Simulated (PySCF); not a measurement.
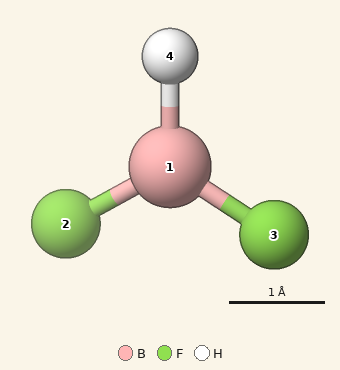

*The input geometry (ball-and-stick view, seen at a tilt; atoms are numbered from 1 in the order of the input).*

## Run report: BHF2, frequency calculation

The run: frequency calculation of BHF2. Method and program: RKS PBE0-D4/def2-TZVP, density fitting (PySCF 2.14.0).

The geometry comes from this level: PBE0-D4/def2-TZVP.

## Input file
```python
import json, numpy as np
from pyscf import gto, scf, dft, mp, cc
EV, BOHR = 27.211386245988, 0.529177210903
mol = gto.M(atom="""
B -0.278659 -0.238678 -0.867910
F 0.565484 -1.185687 -1.208128
F -1.392379 -0.589877 -0.267113
H -0.040711 0.905854 -1.097601
""", basis="def2-tzvp", charge=0, spin=0, max_memory=7225, verbose=0)
def mean_field(mol, dm=None):
    mf = dft.RKS(mol, xc="pbe0").density_fit()
    mf.conv_tol = 1e-9; mf.grids.level = 4
    mf.kernel(dm0=dm)
    if not mf.converged: mf = mf.newton().run(mf.mo_coeff, mf.mo_occ)
    assert mf.converged
    return mf
def d4(mol):
    from pyscf.dispersion.dftd4 import DFTD4Dispersion
    real = gto.M(atom=[(mol.atom_pure_symbol(i), mol.atom_coord(i)) for i in range(4)], unit='B', charge=mol.charge, spin=None, basis='def2-svp', verbose=0)
    r = DFTD4Dispersion(real, xc="pbe0", atm=True).get_dispersion(grad=True); return r["energy"], r["gradient"]
def energy_and_gradient(mol, dm=None):
    mf = mean_field(mol, dm); e, g = d4(mol)
    return mf, (mf.e_tot + e) * EV, (mf.nuc_grad_method().kernel()[:4] + g) * EV / BOHR
out = {}
from pyscf.hessian import thermo
mf = mean_field(mol); n = mol.natm; h = mf.Hessian().kernel(); x0 = mol.atom_coords()
for i in range(n):
    for a in range(3):
        g = []
        for s in (1, -1):
            x = x0.copy(); x[i, a] += s * 0.005; g.append(d4(mol.set_geom_(x, unit='B', inplace=False))[1])
        h[i, :, a, :] += (g[0] - g[1]) / 0.01
for i in range(n): h[i, i] -= h[i].sum(0)  # translational sum rule: the analytic Hessian lacks the grid's response
w = thermo.harmonic_analysis(mol, h, imaginary_freq=False)['freq_wavenumber']; r = w[w > 0] * 1.239842e-4; T = [298.15, 498.15, 698.15, 898.15]
print("Vibrations: " + " ".join(f"{a:.2f}" for a in w) + f" cm⁻¹, zero-point energy {r.sum() / 2:.6f} eV")
A = [r.sum() / 2 + 8.617333e-5 * t * np.log(1 - np.exp(-r / 8.617333e-5 / t)).sum() for t in T]
out.update(energy=(mf.e_tot + d4(mol)[0]) * EV, converged=True, hessian=(h.transpose(0, 2, 1, 3).reshape(3 * n, -1) * EV / BOHR**2).round(5).tolist(), temperatures=T, free_energy=A)
out['s2'] = mf.spin_square()[0]; out['nelec'] = mol.nelec
print(f"Total energy {out['energy']:.6f} eV, <S^2> {out['s2']:.4f}")
json.dump(out, open("out.json", "w"), default=float)
```

Run on 4 threads of AMD EPYC, 23 GiB of memory available, shared host.

Command:
```bash
OMP_NUM_THREADS=4 python run.py
```

## What the program printed
```
Vibrations: 539.28 925.63 1088.58 1186.68 1444.42 2689.31 cm⁻¹, zero-point energy 0.488120 eV
Total energy -6125.868477 eV, <S^2> 0.0000
```

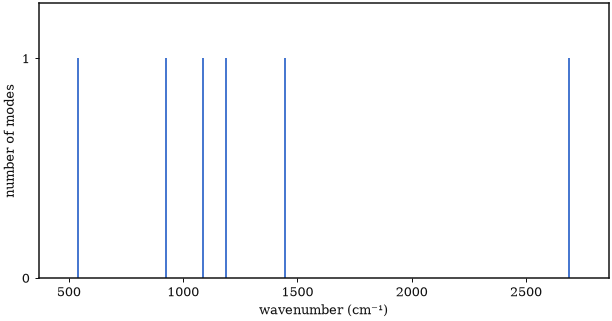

*Harmonic vibrational wavenumbers from the force constants; neighbouring modes closer than 10 cm⁻¹ are counted in one stick.*

6 modes from 539 to 2689 cm⁻¹, none imaginary.

## Results in brief

| quantity | value |
| --- | --- |
| outcome | converged |
| total energy | −6125.8685 eV |
| wall time | 18 s (CPU time 61 s) |
| peak memory | 1.4 GiB |
